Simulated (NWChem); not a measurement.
GeClF: single-point calculation

- system: GeClF, SMILES [F][Ge][Cl]
- method: MP2/def2-SVP, RHF (NWChem 7.3.0)

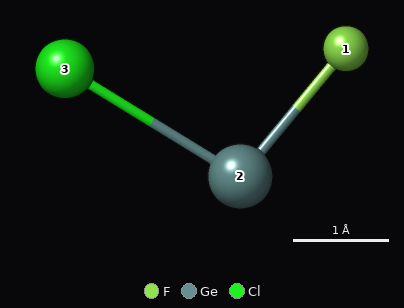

The structure as given in the input (ball-and-stick view, seen on its broad side; atoms are numbered from 1 in the order of the input). Sticks mark near contacts. Bond lengths as drawn: Cl–Ge 2.18 Å and F–Ge 1.75 Å.

Input:
```
start a
title "ClFGe"
memory total 2200 mb
geometry units angstroms noautosym nocenter noautoz
 F     0.114000    1.440300    0.210570
 Ge   -0.759200    0.057200   -0.405930
 Cl    0.645200   -1.497500    0.195370
end
basis "ao basis" spherical bse
 * library def2-SVP
end
scf
 thresh 1e-08
 maxiter 80
 print low
end
mp2
 freeze core 15
 tight
end
task mp2
```

Command:
```bash
nwchem a.nw > a.out
```

What the program printed:
```
Northwest Computational Chemistry Package (NWChem) 7.3.0
             --------------------------------------------------------

           Job information
           ---------------

    nwchem branch   = 7.3.0
    use scalapack   = T
    input           = a.nw
    prefix          = a.
    data base       = ./a.db
    status          = startup
    nproc           =        1

           Memory information
           ------------------

    heap     =     72089596 doubles =      550.0 Mbytes
    stack    =     72089601 doubles =      550.0 Mbytes
    global   =    144179200 doubles =     1100.0 Mbytes (distinct from heap & stack)
    total    =    288358397 doubles =     2200.0 Mbytes
    verify   = yes
    hardfail = no

           Directory information
           ---------------------

  0 permanent = .
  0 scratch   = .

                                NWChem Input Module
                                -------------------

                                       ClFGe
                                       -----

 Scaling coordinates for geometry "geometry" by  1.889725989
 (inverse scale =  0.529177249)

                             Geometry "geometry" -> ""
                             -------------------------

 Output coordinates in angstroms (scale by  1.889725989 to convert to a.u.)

  No.       Tag          Charge          X              Y              Z
 ---- ---------------- ---------- -------------- -------------- --------------
    1 F                    9.0000     0.11400000     1.44030000     0.21057000
    2 Ge                  32.0000    -0.75920000     0.05720000    -0.40593000
    3 Cl                  17.0000     0.64520000    -1.49750000     0.19537000

      Atomic Mass
      -----------

      F                 18.998400
      Ge                73.921900
      Cl                34.968850

 Effective nuclear repulsion energy (a.u.)     246.3773697805

            Nuclear Dipole moment (a.u.)
            ----------------------------
        X                 Y               Z
 ---------------- ---------------- ----------------
   -23.2436296595   -20.1527938326   -14.6894826161

            XYZ format geometry
            -------------------
     3
 geometry
 F                     0.11400000     1.44030000     0.21057000
 Ge                   -0.75920000     0.05720000    -0.40593000
 Cl                    0.64520000    -1.49750000     0.19537000

 ==============================================================================
                                internuclear distances
 ------------------------------------------------------------------------------
       center one      |      center two      | atomic units |  angstroms
 ------------------------------------------------------------------------------
    2 Ge               |   1 F                |     3.30325  |     1.74800
    3 Cl               |   2 Ge               |     4.11899  |     2.17968
 ------------------------------------------------------------------------------
                         number of included internuclear distances:          2
 ==============================================================================

 ==============================================================================
                                 internuclear angles
 ------------------------------------------------------------------------------
        center 1       |       center 2       |       center 3       |  degrees
 ------------------------------------------------------------------------------
    1 F                |   2 Ge               |   3 Cl               |    98.35
 ------------------------------------------------------------------------------
                            number of included internuclear angles:          1
 ==============================================================================

 Summary of "ao basis" -> "" (spherical)
 ------------------------------------------------------------------------------
       Tag                 Description            Shells   Functions and Types
 ---------------- ------------------------------  ------  ---------------------
 *                          def2-SVP                  on all atoms

                      Basis "ao basis" -> "ao basis" (spherical)
                      -----
  [basis functions not shown]

 Summary of "ao basis" -> "ao basis" (spherical)
 ------------------------------------------------------------------------------
       Tag                 Description            Shells   Functions and Types
 ---------------- ------------------------------  ------  ---------------------
 F                          def2-SVP                 6       14   3s2p1d
 Ge                         def2-SVP                12       32   5s4p3d
 Cl                         def2-SVP                 8       18   4s3p1d

                                 NWChem SCF Module
                                 -----------------

                                       ClFGe

  ao basis        = "ao basis"
  functions       =    64
  atoms           =     3
  closed shells   =    29
  open shells     =     0
  charge          =   0.00
  wavefunction    = RHF
  input vectors   = atomic
  output vectors  = ./a.movecs
  use symmetry    = F
  symmetry adapt  = F

 Forming initial guess at       0.0s

 Starting SCF solution at       0.3s

       Final RHF  results
       ------------------

         Total SCF energy =  -2633.891841605590
      One-electron energy =  -4160.433651436133
      Two-electron energy =   1280.164440050074
 Nuclear repulsion energy =    246.377369780469

        Time for solution =      6.5s

                   NWChem MP2 Semi-direct Energy/Gradient Module
                   ---------------------------------------------

                                       ClFGe

  Basis functions       =     64
  Molecular orbitals    =     64
  Frozen core           =     15
  Frozen virtuals       =      0
  Active alpha occupied =     14
  Active beta occupied  =     14
  Active alpha virtual  =     35
  Active beta virtual   =     35
  Use MO symmetry       = F
  Use skeleton AO sym   = F

  AO/Fock/Back tols     =   1.0D-11  1.0D-11  1.0D-11

 GA uses MA = F    GA memory limited = T

 Available:
  local mem=  1.26D+08
 global mem=  1.44D+08
 local disk=  0.00D+00
   1 passes of  14:        3145728                      20850                   3390725.
   1 passes of  14: M    126152722           G      144171008           F     123006994.

 Semi-direct pass number   1 of   1  for RHF alpha+beta  at        6.8s
 Done moints_semi at        7.6s
 Done maket at        7.6s
 Done multipass loop at        7.6s

          -------------------------------------------
          SCF energy               -2633.891841605590
          Correlation energy          -0.523340746821
          Singlet pairs               -0.293886044857
          Triplet pairs               -0.229454701963
          Total MP2 energy         -2634.415182352411
          -------------------------------------------

          ---------------------------------------------------
                    Spin Component Scaled (SCS) MP2
          Same spin pairs                     -0.152969801309
          Same spin scaling factor             0.333333333333
          Opposite spin pairs                 -0.370370945512
          Opposite spin scaling fact.          1.200000000000
          SCS-MP2 correlation energy          -0.495435068384
          Total SCS-MP2 energy             -2634.387276673974
          ---------------------------------------------------

 -----------------------
 Task  times  cpu:        7.6s     wall:        7.6s
 Total times  cpu:        7.7s     wall:        7.7s
```

Results in brief:

| quantity | value |
| --- | --- |
| outcome | converged |
| total energy | −2634.415182 hartree |
| SCF energy | −2633.891842 hartree |
| correlation energy | −0.523341 hartree |
| basis functions | 64 |
| hardware | 1 thread of AMD EPYC (Zen 5), 16 GiB of memory available, shared host |
| wall time | 8.4 s |
| peak memory | 0.14 GiB |
